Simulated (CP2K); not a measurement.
**[CF3]− (SMILES F[C-](F)F) at B3LYP/6-31G(d) (spherical functions)**

What is the energy change on altering one bond length of [CF3]− at B3LYP/6-31G* (spherical functions)? 

The calculation is run with CP2K 2026.2.

### Step 1. Starting point

[CF3]−: 4 atoms, total charge -1, spin state singlet. As SMILES, `F[C-](F)F`. Geometry: relaxed at PBE0-D4/def2-TZVPD.

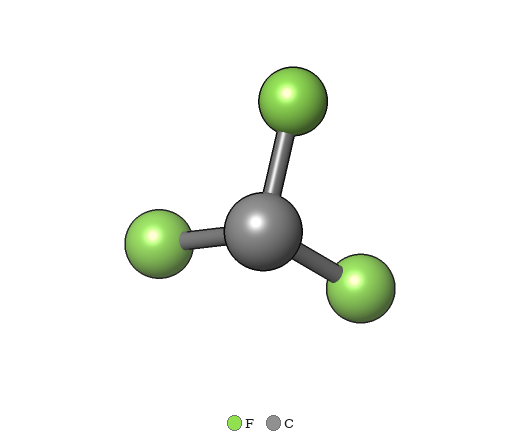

The structure, seen from a chosen angle (fluorine green, carbon grey).

### Step 2. A single-point energy at B3LYP/6-31G(d) (spherical functions)

Input file mol.inp:

```
&GLOBAL
  PROJECT_NAME mol
  RUN_TYPE ENERGY
  PRINT_LEVEL MEDIUM
&END GLOBAL

&FORCE_EVAL
  METHOD QS
  &DFT
    BASIS_SET_FILE_NAME ./6_31gs.basis
    POTENTIAL_FILE_NAME POTENTIAL
    CHARGE -1
    MULTIPLICITY 1
    &QS
      METHOD GAPW
      EPS_DEFAULT 1.0E-10
    &END QS
    ! plane-wave cutoff in Ry
    &MGRID
      CUTOFF 280
      REL_CUTOFF 50
      NGRIDS 4
    &END MGRID
    &POISSON
      PERIODIC NONE
      POISSON_SOLVER WAVELET
    &END POISSON
    &SCF
      SCF_GUESS ATOMIC
      EPS_SCF 1.0E-07
      MAX_SCF 100
      ADDED_MOS 3
      &DIAGONALIZATION
        ALGORITHM STANDARD
      &END DIAGONALIZATION
      &MIXING
        METHOD DIRECT_P_MIXING
        ALPHA 0.4
      &END MIXING
    &END SCF
    &XC
      &XC_FUNCTIONAL
        &HYB_GGA_XC_B3LYP
        &END HYB_GGA_XC_B3LYP
      &END XC_FUNCTIONAL
      &HF
        FRACTION 0.2
        &SCREENING
          EPS_SCHWARZ 1.0E-10
          SCREEN_ON_INITIAL_P F
        &END SCREENING
        &INTERACTION_POTENTIAL
          POTENTIAL_TYPE COULOMB
        &END INTERACTION_POTENTIAL
        &MEMORY
          MAX_MEMORY 1050
        &END MEMORY
      &END HF
    &END XC
    &PRINT
      &MOMENTS
        PERIODIC F
        REFERENCE COM
        MAX_MOMENT 1
      &END MOMENTS
      &MO ON
        ENERGIES T
        OCCUPATION_NUMBERS T
        NDIGITS 6
        &EACH
          QS_SCF 0
        &END EACH
        ADD_LAST NUMERIC
      &END MO
      &LOWDIN ON
      &END LOWDIN
      &HIRSHFELD OFF
      &END HIRSHFELD
      &MO_MOLDEN ON
        NDIGITS 8
      &END MO_MOLDEN
    &END PRINT
  &END DFT
  &SUBSYS
    ! vacuum box
    &CELL
      ABC [angstrom] 12.1 12.1 12.1
      PERIODIC NONE
    &END CELL
    &COORD
      F      5.103850     6.057950     6.456700
      C      6.259250     5.918650     5.643300
      F      6.996150     4.984750     6.418500
      F      6.944650     7.115250     5.980600
    &END COORD
    &KIND F
      BASIS_SET 6-31Gs
      POTENTIAL ALL
      LEBEDEV_GRID 194
      RADIAL_GRID 100
    &END KIND
    &KIND C
      BASIS_SET 6-31Gs
      POTENTIAL ALL
      LEBEDEV_GRID 194
      RADIAL_GRID 100
    &END KIND
  &END SUBSYS
&END FORCE_EVAL
```

Launch:

```bash
$ OMP_NUM_THREADS=1 cp2k.psmp -i mol.inp > mol.out 2>&1
```

Output:

```text
CP2K| version string:                                       CP2K version 2026.2
[...]
 GLOBAL| Method name                                                        CP2K
[...]
 GLOBAL| Run type                                                         ENERGY
[...]
 DFT| Spin restricted Kohn-Sham (RKS) calculation                            RKS
 DFT| Multiplicity                                                             1
[...]
 DFT| Charge                                                                  -1
[...]
 FUNCTIONAL| HYB_GGA_XC_B3LYP:
[...]
 QS| Method:                                                                GAPW
[...]
 QS| Density cutoff [a.u.]:                                                140.0
[...]
 QS| Relative density cutoff [a.u.]:                                        25.0
[...]
                             - Atoms:                                          4
[...]
                             - Spherical basis functions:                     56
[...]
 Number of electrons:                                                         34
[...]
     1 P_Mix/Diag. 0.40E+00    9.1     0.49256073      -343.1835244358 -3.43E+02
[...]
    14 DIIS/Diag.  0.91E-07    5.5     0.00000002      -337.5662766310  2.84E-13
  *** SCF run converged in    14 steps ***
[...]
  Overlap energy of the core charge distribution:               0.00000000429817
  Self energy of the core charge distribution:               -342.80291567344574
  Core Hamiltonian energy:                                    -21.01661799892581
  Hartree energy:                                              44.70287461866430
  Exchange-correlation energy:                                -10.43220529708804
  Hartree-Fock Exchange energy:                                -7.13623544256432
[...]
                     Mulliken Population Analysis
 #  Atom  Element  Kind  Atomic population                           Net charge
       1     F        1          9.442156                             -0.442156
       2     C        2          5.673642                              0.326358
       3     F        1          9.442193                             -0.442193
       4     F        1          9.442008                             -0.442008
 # Total charge                             34.000000                 -1.000000
[...]
  Dipole moment [Debye]
    X=  0.1880486E+00 Y=  0.2838215E+00 Z=  0.1353606E+01  Total=      1.3957667
 ENERGY| Total FORCE_EVAL ( QS ) energy [hartree]           -337.566276630958498
[...]
```

Wall time 87 s (1 thread of AMD EPYC, shared host); peak memory 0.9 GiB.

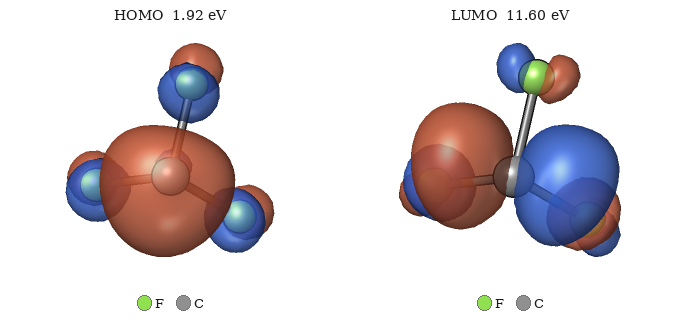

Frontier orbitals of this run, surfaces at ±0.2 Å^-3/2.

### Step 3. The distorted shape, same level

Input file mol.inp:

```
&global
   project_name mol
   run_type ENERGY
   print_level MEDIUM
&end

&force_eval
   method QUICKSTEP
   &dft
      basis_set_file_name ./6_31gs.basis
      potential_file_name POTENTIAL
      charge -1
      &qs
         method GAPW
         eps_default 1.0E-10
      &end
      &mgrid
         cutoff 280
         rel_cutoff 50
         ngrids 4
      &end
      ! isolated system
      &poisson
         periodic NONE
         poisson_solver WAVELET
      &end
      &scf
         scf_guess ATOMIC
         eps_scf 1.0E-06
         max_scf 50
         &ot
            minimizer DIIS
            preconditioner FULL_ALL
         &end
         &outer_scf
            eps_scf 1.0E-06
            max_scf 8
         &end
      &end
      ! exchange and correlation
      &xc
         &xc_functional
            &hyb_gga_xc_b3lyp
            &end
         &end
         &hf
            fraction 0.2
            &screening
               eps_schwarz 1.0E-10
            &end
            &memory
               max_memory 1050
            &end
         &end
      &end
      &print
         &moments
            periodic F
            reference COM
            max_moment 1
         &end
         &mo_cubes
            nlumo 5
            nhomo -1
            write_cube F
         &end
         &lowdin ON
         &end
         &hirshfeld OFF
         &end
      &end
   &end
   &subsys
      ! box in angstrom
      &cell
         abc 12.3 12.3 12.3
         periodic NONE
      &end
      &coord
         UNIT bohr
         F     -2.5183265     0.3380569     0.4074514
         C     -0.3349369     0.0748180    -1.1296518
         F      1.2664944    -1.9547327     0.5550126
         F      0.9602813     2.3360643    -0.4922472
      &end
      &topology
         &center_coordinates
         &end
      &end
      &kind F
         basis_set 6-31Gs
         potential ALL
         lebedev_grid 194
         radial_grid 100
      &end
      &kind C
         basis_set 6-31Gs
         potential ALL
         lebedev_grid 194
         radial_grid 100
      &end
   &end
&end
```

Launch:

```bash
$ OMP_NUM_THREADS=1 cp2k.psmp -i mol.inp -o mol.out
```

Output:

```text
CP2K| version string:                                       CP2K version 2026.2
[...]
 GLOBAL| Method name                                                        CP2K
[...]
 GLOBAL| Run type                                                         ENERGY
[...]
 DFT| Spin restricted Kohn-Sham (RKS) calculation                            RKS
 DFT| Multiplicity                                                             1
[...]
 DFT| Charge                                                                  -1
[...]
 FUNCTIONAL| HYB_GGA_XC_B3LYP:
[...]
 QS| Method:                                                                GAPW
[...]
 QS| Density cutoff [a.u.]:                                                140.0
[...]
 QS| Relative density cutoff [a.u.]:                                        25.0
[...]
                             - Atoms:                                          4
[...]
                             - Spherical basis functions:                     56
[...]
 Number of electrons:                                                         34
[...]
     1 OT DIIS     0.15E+00    9.4     0.24574704      -329.5028304299 -3.30E+02
[...]
    32 OT DIIS     0.15E+00    4.3     0.00000096      -337.5604100451 -1.56E-09
  *** SCF run converged in    32 steps ***
[...]
  Overlap energy of the core charge distribution:               0.00000000287124
  Self energy of the core charge distribution:               -342.80291567344574
  Core Hamiltonian energy:                                    -21.29243089652541
  Hartree energy:                                              44.93224826464007
  Exchange-correlation energy:                                -10.39797196745077
  Hartree-Fock Exchange energy:                                -7.11869915133337
[...]
                     Mulliken Population Analysis
 #  Atom  Element  Kind  Atomic population                           Net charge
       1     F        1          9.416412                             -0.416412
       2     C        2          5.643452                              0.356548
       3     F        1          9.523872                             -0.523872
       4     F        1          9.416264                             -0.416264
 # Total charge                             34.000000                 -1.000000
[...]
  Dipole moment [Debye]
    X= -0.4212405E+00 Y=  0.1135695E+01 Z=  0.8896447E+00  Total=      1.5029021
[...]
 HOMO - LUMO gap [eV] :    8.028355
 ENERGY| Total FORCE_EVAL ( QS ) energy [hartree]           -337.560410045080516
[...]
```

It took 2.8 min on 1 thread of AMD EPYC, shared host; peak memory 0.9 GiB.

### Step 4. What came out

At B3LYP/6-31G* (spherical functions):

```
                                                              quantity          value
                                             first shape: total energy  -337.56628 Eh
                                              first shape: HOMO energy        1.92 eV
                                              first shape: LUMO energy       11.60 eV
    first shape: HOMO–LUMO gap (to an unbound level, set by the basis)        9.68 eV
                                         distorted shape: total energy  -337.56041 Eh
                                          distorted shape: HOMO energy        1.13 eV
                                          distorted shape: LUMO energy        9.16 eV
distorted shape: HOMO–LUMO gap (to an unbound level, set by the basis)        8.03 eV
     energy change with the C2–F3 bond stretched from 1.420 to 1.633 Å       0.160 eV
```

**Reading.** With the C2–F3 bond stretched from 1.420 to 1.633 Å the energy rises by 0.16 eV (15.4 kJ/mol). The first shape isn't relaxed at this level, so the change isn't measured from a minimum. The HOMO (first shape) lies at positive energy, 1.92 eV, from the functional's self-interaction, a short basis or an electron that isn't bound; only total energies against the neutral tell. The HOMO (distorted shape) lies at positive energy, 1.13 eV, from the functional's self-interaction, a short basis or an electron that isn't bound; only total energies against the neutral tell.
